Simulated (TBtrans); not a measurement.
# Tunnelling across a vacuum gap: vacuum gap between two Pt(100) faces

Runs of vacuum gap between two Pt(100) faces, by PBE in SIESTA and TBtrans, DZP basis; each point is a run of its own. The atoms stand where they were built, without relaxation. Vacuum is counted from one last atomic plane to the next. Spin–orbit coupling is left out. Both spins are treated alike. The vertical scale is logarithmic.

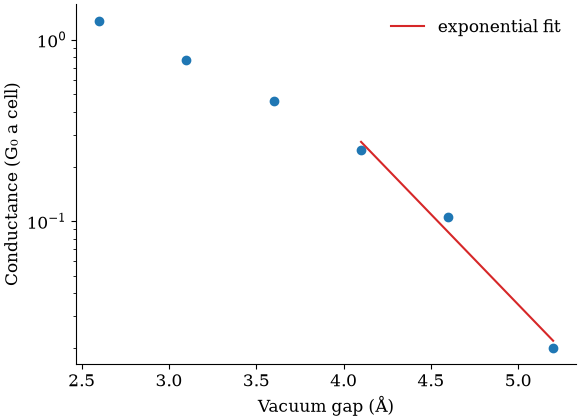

At the wider gaps the conductance falls by a factor e for every 0.44 Å, which is a decay of β = 2.30 per Å.

| Vacuum gap (Å) | Conductance (G₀ a cell) |
| --- | --- |
| 2.6 | 1.28 |
| 3.1 | 0.769 |
| 3.6 | 0.458 |
| 4.1 | 0.247 |
| 4.6 | 0.105 |
| 5.2 | 0.0201 |

Unless a measurement is named, the values are calculated.

Wall times in the study that this comes from, which may hold more runs than are used here (TBtrans, transmission, PBE, Pt, 12 atoms, k-mesh 10×10×2, basis DZP, transverse mesh 18×18): 6 runs, 39 to 40 s each, on 8 MPI ranks of AMD EPYC 7B13 (Zen 3), shared host.

Each time is that of one step. Some steps read the files of earlier runs, which need not all be listed here.
